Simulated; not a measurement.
**Run report: Si$_{16}$N, molecular dynamics (part 1 of 3)**

- system: Si$_{16}$N (defect cell, 17 atoms in the cell)
- method: DFT PBEsol, scalar-relativistic, plane waves, PAW, PAW set soft_1, spin-polarised

It belongs to a series of runs on one base structure; here: dynamics from the start. Figures and captions count atoms from 1; the log counts them from 0 in places.

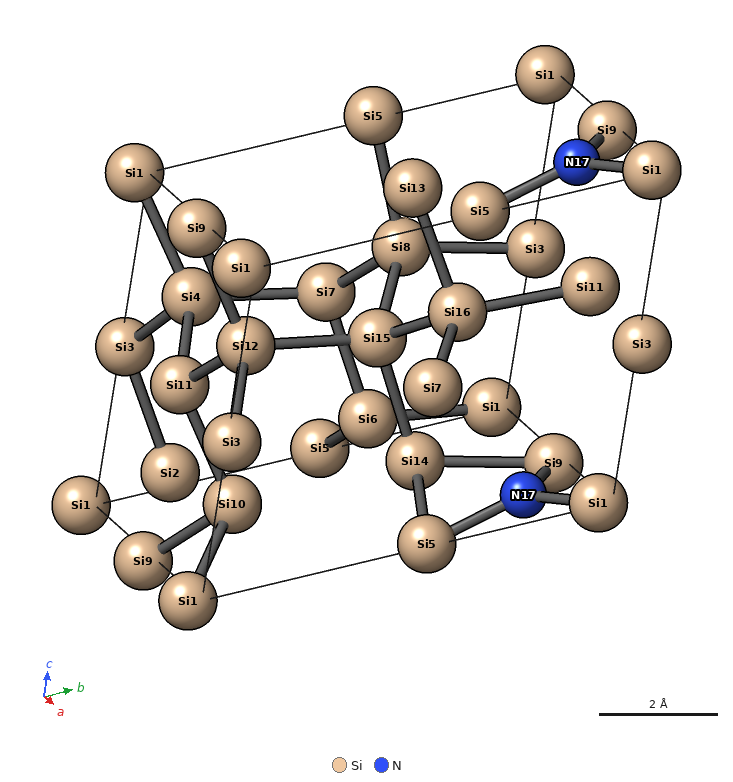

**Figure 1.** The input geometry (ball-and-stick view of the cell of the calculation, seen slightly off an axis; atoms are numbered from 1 in the order of the input). An atom can appear more than once, as a periodic image.

Input file
```yaml
crystal:
  lattice:
    - [0.0, 5.43, 5.43]
    - [5.43, 0.0, 5.43]
    - [5.43, 5.43, 0.0]
  atoms:
    - { symbol: Si, position: [-0.02730438, -0.02676653, -0.00042079] }
    - { symbol: Si, position: [0.13389899, 0.13548329, 0.09659071] }
    - { symbol: Si, position: [0.00752901, 0.00867368, 0.47618878] }
    - { symbol: Si, position: [0.12075286, 0.12146171, 0.62541055] }
    - { symbol: Si, position: [-0.02726893, 0.55492478, -0.00055215] }
    - { symbol: Si, position: [0.16144502, 0.60587171, 0.12775546] }
    - { symbol: Si, position: [0.01329314, 0.4940854, 0.49884971] }
    - { symbol: Si, position: [0.12078287, 0.63320721, 0.62510658] }
    - { symbol: Si, position: [0.55427344, -0.02684338, -0.00033281] }
    - { symbol: Si, position: [0.60493172, 0.16032598, 0.1295177] }
    - { symbol: Si, position: [0.4934139, 0.01272495, 0.50037887] }
    - { symbol: Si, position: [0.63229046, 0.12138444, 0.62548566] }
    - { symbol: Si, position: [0.51728529, 0.5153746, -0.04992589] }
    - { symbol: Si, position: [0.60470739, 0.60580857, 0.12800757] }
    - { symbol: Si, position: [0.49364857, 0.49399566, 0.49906961] }
    - { symbol: Si, position: [0.64151971, 0.64116989, 0.57576221] }
    - { symbol: "N", position: [0.82491324, 0.82567326, 1.02432434] }
magnetization:
  spin_polarized: true
basis:
  ecutwfc: 420.0
kpoints:
  mp_grid: { grid: [2, 2, 2] }
hamiltonian:
  xc: pbesol
  pseudopotentials: { kind: paw, paw: { folder: soft_1 } }
scf:
  occupations: { method: fermi_dirac, width: 0.05 }
  lower_state_search: "off"
md:
  timestep: 1
  n_steps: 170
  ensemble: nvt_langevin
  temperature: 1200.0
  initial_velocities: maxwell_boltzmann
  seed: 689991
  friction: 0.005
```

Run on 1 thread of Arm Neoverse V1, 24 GiB of memory available, shared host.

Command:
```bash
dft run input.yaml --threads 1 --pin off --max-ram 3072MiB --backend cpu --events-out ev --progress --plain --runs-dir out
```

Log
```
Warning: md: disabling space-group detection — thermal motion breaks the input geometry's symmetry, so no spatial operation reduces the k-mesh or symmetrises the density; time reversal is kept, so that k and −k are solved as one point where they differ and the mesh holds both, and exact exchange and, on two spinor components, a DFT+U term hold to it where the run has them: on two components no moment then forms, and a state that bears one, which a typed moment (crystal.atoms[].spin; refused beside efield: under a hybrid functional) reaches, can lie lower, under hf by electronvolts; crystal.symmetry.detect: false (a key that needs symmetry detection or time reversal refuses this as the deck is read) with time_reversal: false beside it drops time reversal too
Warning: [file] the record states the generating functional pbe (its physics header spells it `PBE`), which answers neither for hamiltonian.xc's functional nor for the pbesol family's — results may be inconsistent (PPs are generated against a specific XC)
Warning: [file] the record states the generating functional pbe (its physics header spells it `PBE`), which answers neither for hamiltonian.xc's functional nor for the pbesol family's — results may be inconsistent (PPs are generated against a specific XC)
Engine: dft, aarch64-unknown-linux-gnu
Pseudopotentials: kind: paw
Pseudopotential: Si, paw, valence charge 4, recommended cutoff 420 eV (normal), [file]
Pseudopotential: N, paw, valence charge 5, recommended cutoff 420 eV (normal), [file]
Functional definition: PBEsol
  exchange = pbesol_x
  correlation = pbesol_c
Crystal: 17 atoms, lattice volume = 320.206 Å³
Basis set: ecut = 420 eV, 6231 PW (Γ), exchange–correlation on 108×108×108 points (8 copies of the dense FFT grid, shifted against one another)
Bands: 52, of which v1, the nominal top of the filled ones, is band 35 counted from 1 (34 counted from 0)
Symmetry: 1 space group operations
k-points: 8
Non-local potential: Si, projectors of the file, l = 0: 2, l = 1: 2, l = 2: 1
Non-local potential: N, projectors of the file, l = 0: 2, l = 1: 2, l = 2: 1
PAW form: soft (Blöchl's): semilocal exchange-correlation on the pseudo side does not see the compensation charge
PAW frozen core: Si, regenerated for the run's functional, and the local potential with it (the file was generated under x = pbe(κ = 0.804, μ = 0.2195149727645171), c = pbe(β = 0.06672455060314922))
PAW frozen core: N, regenerated for the run's functional, and the local potential with it (the file was generated under x = pbe(κ = 0.804, μ = 0.2195149727645171), c = pbe(β = 0.06672455060314922))
PAW one-centre angular grid: Si, 110 points (default); XC on 64 Gauss nodes
PAW one-centre angular grid: N, 110 points (default); XC on 64 Gauss nodes
Initial density: superposition of atomic densities (chi_scale 0.1, normalization cell, long waves kept (reshape's long-wave potential 0.28 eV rms))
Initial wavefunctions: pseudopotential atomic-orbital guess
Functional: x = pbesol(κ = 0.804, μ = 0.12345679012345678), c = pbesol(β = 0.046)
SCF iter   1: F=—  HF=-10320.846595 eV  |F-HF|=—  |Δ(HF+E_count)|=         —  Δρ=2.32e-2 (↑2.32e-2 ↓2.32e-2)  dr2=7.62e0  dr2_m=0.00e0  M=0.000 μB ∫|m|=0.000 μB  β_m=0.30  ethr=3.10e-3  ⟨swp⟩=10.6  Hψ=2606  notcnv=0  defer=9
preconditioner: auto → Resta (q_TF=auto, 2.112 Å⁻¹)  ε∞=5.4  [insulator: Δε(μ)=0.366 eV  Ē_g=8.229 eV  σ=0.050 eV  W_gap=0.77  n_scr=58 (ndim 8)  ℏωp=17.2 eV  f_vac=0.000  D(μ)=4.09/eV (n_scr^D=14)  ε∞_Penn≈5.4]
spin=Collinear: Resta preconditioning applied to the charge; magnetization (m = ρ↑ − ρ↓) channel mixes plain (no charge-response kernel on spin).
SCF iter   2: F=—  HF=-10319.815131 eV  |F-HF|=—  |Δ(HF+E_count)|=    1.03e0  Δρ=1.68e-2 (↑1.68e-2 ↓1.68e-2)  dr2=3.66e0  dr2_m=0.00e0  M=0.000 μB ∫|m|=0.000 μB  β_m=0.64  ethr=3.10e-3  ⟨swp⟩=2.9  Hψ=596  notcnv=0  defer=24
SCF iter   3: F=—  HF=-10319.029589 eV  |F-HF|=—  |Δ(HF+E_count)|=   7.86e-1  Δρ=8.61e-3 (↑8.61e-3 ↓8.61e-3)  dr2=1.34e0  dr2_m=0.00e0  M=0.000 μB ∫|m|=0.000 μB  β_m=0.53  ethr=3.10e-3  ⟨swp⟩=2.9  Hψ=738  notcnv=0  defer=24
SCF iter   4: F=—  HF=-10309.462565 eV  |F-HF|=—  |Δ(HF+E_count)|=    9.57e0  Δρ=2.08e-2 (↑1.72e-2 ↓2.08e-2)  dr2=9.70e-1  dr2_m=9.73e-1  M=9.298 μB ∫|m|=9.298 μB  ethr=1.94e-3  ⟨swp⟩=2.9  Hψ=773  notcnv=0  defer=65
Mixer restart at iter 4: flushing history
SCF iter   5: F=—  HF=-10317.425452 eV  |F-HF|=—  |Δ(HF+E_count)|=         —  Δρ=1.67e-2 (↑1.63e-2 ↓1.67e-2)  dr2=3.26e-2  dr2_m=7.96e-1  M=0.565 μB ∫|m|=0.674 μB  β_m=0.53  ethr=1.41e-3  ⟨swp⟩=4.5  Hψ=1548  notcnv=0  defer=100
SCF iter   6: F=—  HF=-10318.454496 eV  |F-HF|=—  |Δ(HF+E_count)|=    1.03e0  Δρ=8.71e-3 (↑8.40e-3 ↓8.71e-3)  dr2=9.18e-3  dr2_m=2.13e-1  M=0.265 μB ∫|m|=0.379 μB  β_m=0.76  ethr=4.73e-5  ⟨swp⟩=2.0  Hψ=1592  notcnv=0  defer=100
SCF iter   7: F=—  HF=-10318.808829 eV  |F-HF|=—  |Δ(HF+E_count)|=   3.54e-1  Δρ=7.31e-4 (↑7.31e-4 ↓5.65e-4)  dr2=1.58e-3  dr2_m=1.07e-3  M=0.029 μB ∫|m|=0.074 μB  β_m=0.84  ethr=1.33e-5  ⟨swp⟩=2.4  Hψ=1536  notcnv=0  defer=100
Mixer restart at iter 7: flushing history
SCF iter   8: F=—  HF=-10318.810715 eV  |F-HF|=—  |Δ(HF+E_count)|=         —  Δρ=2.54e-4 (↑2.54e-4 ↓2.54e-4)  dr2=1.24e-3  dr2_m=0.00e0  M=0.000 μB ∫|m|=0.000 μB  β_m=0.84  ethr=2.28e-6  ⟨swp⟩=4.1  Hψ=974  notcnv=0  defer=36
SCF iter   9: F=—  HF=-10318.810980 eV  |F-HF|=—  |Δ(HF+E_count)|=   2.65e-4  Δρ=3.67e-4 (↑3.67e-4 ↓3.67e-4)  dr2=2.45e-3  dr2_m=0.00e0  M=0.000 μB ∫|m|=0.000 μB  β_m=0.44  ethr=1.80e-6  ⟨swp⟩=2.0  Hψ=757  notcnv=0  defer=36
SCF iter  10: F=—  HF=-10318.810582 eV  |F-HF|=—  |Δ(HF+E_count)|=   3.98e-4  Δρ=9.88e-5 (↑9.88e-5 ↓9.88e-5)  dr2=1.81e-4  dr2_m=0.00e0  M=0.000 μB ∫|m|=0.000 μB  β_m=0.80  ethr=1.80e-6  ⟨swp⟩=2.0  Hψ=625  notcnv=0  defer=36
SCF iter  11: F=—  HF=-10318.810567 eV  |F-HF|=—  |Δ(HF+E_count)|=   1.48e-5  Δρ=6.57e-6 (↑6.57e-6 ↓6.57e-6)  dr2=1.21e-6  dr2_m=0.00e0  M=0.000 μB ∫|m|=0.000 μB  β_m=0.75  ethr=2.62e-7  ⟨swp⟩=2.0  Hψ=629  notcnv=0  defer=36
SCF iter  12: F=—  HF=-10318.810534 eV  |F-HF|=—  |Δ(HF+E_count)|=   3.39e-5  Δρ=1.85e-6 (↑1.85e-6 ↓1.85e-6)  dr2=9.45e-8  dr2_m=0.00e0  M=0.000 μB ∫|m|=0.000 μB  β_m=0.88  ethr=1.45e-10  ⟨swp⟩=3.4  Hψ=1522  notcnv=0
SCF iter  13: F=-10318.810534 eV  HF=-10318.810534 eV  |F-HF|=3.27e-9  |Δ(HF+E_count)|=   1.42e-8  Δρ=4.54e-7 (↑4.54e-7 ↓4.54e-7)  dr2=5.46e-9  dr2_m=0.00e0  M=0.000 μB ∫|m|=0.000 μB  ethr=1.37e-10  ⟨swp⟩=2.5  Hψ=1342  notcnv=0
SCF 1 converged in 13 iterations: F = -10318.810534 eV  dr2 = 5.46e-9
  greatest PAW one-centre occupation: 0.817 electrons in one spin orbital (limit 2), on the N atom at site 16 (counted from 0), in its partial waves of l = 0
md step     0: t =     0.00 fs  T =  1129.4 K  F+E_penalty+E_count = -10318.81053353 eV  E_kin = 2.481792 eV  (13 SCF iters)
Initial density: handed on by an earlier stage of this run
Initial wavefunctions: those handed on with the density
iter 1 solved again at ethr=7.51e-6 eV; its pass at ethr=3.10e-3 eV (dr2=5.18e-3 eV) is discarded
SCF iter   1: F=—  HF=-10318.797792 eV  |F-HF|=—  |Δ(HF+E_count)|=         —  Δρ=6.26e-4 (↑6.26e-4 ↓6.26e-4)  dr2=6.33e-3  dr2_m=0.00e0  M=0.000 μB ∫|m|=0.000 μB  β_m=0.30  ethr=7.51e-6  ⟨swp⟩=5.1  Hψ=2119  notcnv=0
preconditioner: auto → Resta (q_TF=auto, 2.112 Å⁻¹)  ε∞=5.5  [insulator: Δε(μ)=0.463 eV  Ē_g=8.162 eV  σ=0.050 eV  W_gap=0.70  n_scr=58 (ndim 8)  ℏωp=17.2 eV  f_vac=0.000  D(μ)=3.79/eV (n_scr^D=14)  ε∞_Penn≈5.5]
spin=Collinear: Resta preconditioning applied to the charge; magnetization (m = ρ↑ − ρ↓) channel mixes plain (no charge-response kernel on spin).
SCF iter   2: F=—  HF=-10318.796777 eV  |F-HF|=—  |Δ(HF+E_count)|=   1.02e-3  Δρ=4.04e-4 (↑4.04e-4 ↓4.04e-4)  dr2=2.21e-3  dr2_m=0.00e0  M=0.000 μB ∫|m|=0.000 μB  β_m=0.49  ethr=7.51e-6  ⟨swp⟩=1.2  Hψ=419  notcnv=0
SCF iter   3: F=—  HF=-10318.796244 eV  |F-HF|=—  |Δ(HF+E_count)|=   5.32e-4  Δρ=1.56e-4 (↑1.56e-4 ↓1.56e-4)  dr2=3.11e-4  dr2_m=0.00e0  M=0.000 μB ∫|m|=0.000 μB  β_m=0.48  ethr=3.20e-6  ⟨swp⟩=2.6  Hψ=668  notcnv=0
SCF iter   4: F=—  HF=-10318.796185 eV  |F-HF|=—  |Δ(HF+E_count)|=   5.92e-5  Δρ=3.84e-5 (↑3.84e-5 ↓3.84e-5)  dr2=1.86e-5  dr2_m=0.00e0  M=0.000 μB ∫|m|=0.000 μB  β_m=0.66  ethr=4.51e-7  ⟨swp⟩=2.0  Hψ=689  notcnv=0
SCF iter   5: F=—  HF=-10318.796154 eV  |F-HF|=—  |Δ(HF+E_count)|=   3.15e-5  Δρ=7.84e-6 (↑7.84e-6 ↓7.84e-6)  dr2=8.64e-7  dr2_m=0.00e0  M=0.000 μB ∫|m|=0.000 μB  β_m=0.78  ethr=2.70e-8  ⟨swp⟩=2.0  Hψ=567  notcnv=0
SCF iter   6: F=-10318.796154 eV  HF=-10318.796154 eV  |F-HF|=4.77e-9  |Δ(HF+E_count)|=   4.93e-8  Δρ=1.58e-6 (↑1.58e-6 ↓1.58e-6)  dr2=4.56e-8  dr2_m=0.00e0  M=0.000 μB ∫|m|=0.000 μB  ethr=1.45e-10  ⟨swp⟩=4.0  Hψ=1263  notcnv=0
SCF 2 converged in 6 iterations: F = -10318.796154 eV  dr2 = 4.56e-8
md step     1: t =     1.00 fs  T =  1133.2 K  F+E_penalty+E_count = -10318.79615360 eV  E_kin = 2.490119 eV  (6 SCF iters)
[... from here on the SCF iterations and repeated set-up lines of each step are left out, up to the last step ...]
md step     2: t =     2.00 fs  T =  1151.2 K  F+E_penalty+E_count = -10318.75536988 eV  E_kin = 2.529771 eV  (6 SCF iters)
md step     3: t =     3.00 fs  T =  1104.1 K  F+E_penalty+E_count = -10318.68942795 eV  E_kin = 2.426191 eV  (6 SCF iters)
md step     4: t =     4.00 fs  T =  1047.8 K  F+E_penalty+E_count = -10318.60115780 eV  E_kin = 2.302356 eV  (6 SCF iters)
md step     5: t =     5.00 fs  T =   968.9 K  F+E_penalty+E_count = -10318.49430045 eV  E_kin = 2.129006 eV  (6 SCF iters)
md step     6: t =     6.00 fs  T =   889.2 K  F+E_penalty+E_count = -10318.37315364 eV  E_kin = 1.953966 eV  (6 SCF iters)
md step     7: t =     7.00 fs  T =   850.1 K  F+E_penalty+E_count = -10318.24050555 eV  E_kin = 1.868062 eV  (6 SCF iters)
md step     8: t =     8.00 fs  T =   804.1 K  F+E_penalty+E_count = -10318.09743628 eV  E_kin = 1.766949 eV  (7 SCF iters)
md step     9: t =     9.00 fs  T =   706.7 K  F+E_penalty+E_count = -10317.95081624 eV  E_kin = 1.553020 eV  (7 SCF iters)
md step    10: t =    10.00 fs  T =   612.8 K  F+E_penalty+E_count = -10317.81013565 eV  E_kin = 1.346616 eV  (6 SCF iters)
md step    11: t =    11.00 fs  T =   547.7 K  F+E_penalty+E_count = -10317.67953814 eV  E_kin = 1.203478 eV  (6 SCF iters)
md step    12: t =    12.00 fs  T =   504.3 K  F+E_penalty+E_count = -10317.56122429 eV  E_kin = 1.108175 eV  (6 SCF iters)
md step    13: t =    13.00 fs  T =   473.6 K  F+E_penalty+E_count = -10317.46233512 eV  E_kin = 1.040764 eV  (6 SCF iters)
md step    14: t =    14.00 fs  T =   407.1 K  F+E_penalty+E_count = -10317.38747902 eV  E_kin = 0.894547 eV  (6 SCF iters)
md step    15: t =    15.00 fs  T =   379.6 K  F+E_penalty+E_count = -10317.33032135 eV  E_kin = 0.834080 eV  (6 SCF iters)
md step    16: t =    16.00 fs  T =   380.9 K  F+E_penalty+E_count = -10317.29375125 eV  E_kin = 0.836911 eV  (6 SCF iters)
md step    17: t =    17.00 fs  T =   389.3 K  F+E_penalty+E_count = -10317.28394828 eV  E_kin = 0.855368 eV  (6 SCF iters)
md step    18: t =    18.00 fs  T =   400.7 K  F+E_penalty+E_count = -10317.29114456 eV  E_kin = 0.880575 eV  (6 SCF iters)
md step    19: t =    19.00 fs  T =   393.1 K  F+E_penalty+E_count = -10317.31278088 eV  E_kin = 0.863768 eV  (6 SCF iters)
md step    20: t =    20.00 fs  T =   443.0 K  F+E_penalty+E_count = -10317.35030040 eV  E_kin = 0.973410 eV  (6 SCF iters)
md step    21: t =    21.00 fs  T =   470.6 K  F+E_penalty+E_count = -10317.40291726 eV  E_kin = 1.034197 eV  (6 SCF iters)
md step    22: t =    22.00 fs  T =   468.4 K  F+E_penalty+E_count = -10317.46925547 eV  E_kin = 1.029351 eV  (6 SCF iters)
md step    23: t =    23.00 fs  T =   499.4 K  F+E_penalty+E_count = -10317.54158668 eV  E_kin = 1.097487 eV  (6 SCF iters)
md step    24: t =    24.00 fs  T =   539.2 K  F+E_penalty+E_count = -10317.61707026 eV  E_kin = 1.184748 eV  (6 SCF iters)
```

Timing: the PBEsol dynamics run behind this (17 atoms in its input) took 19 min of wall time on one thread of Arm Neoverse V1. The machine was shared, and the program was a development build.
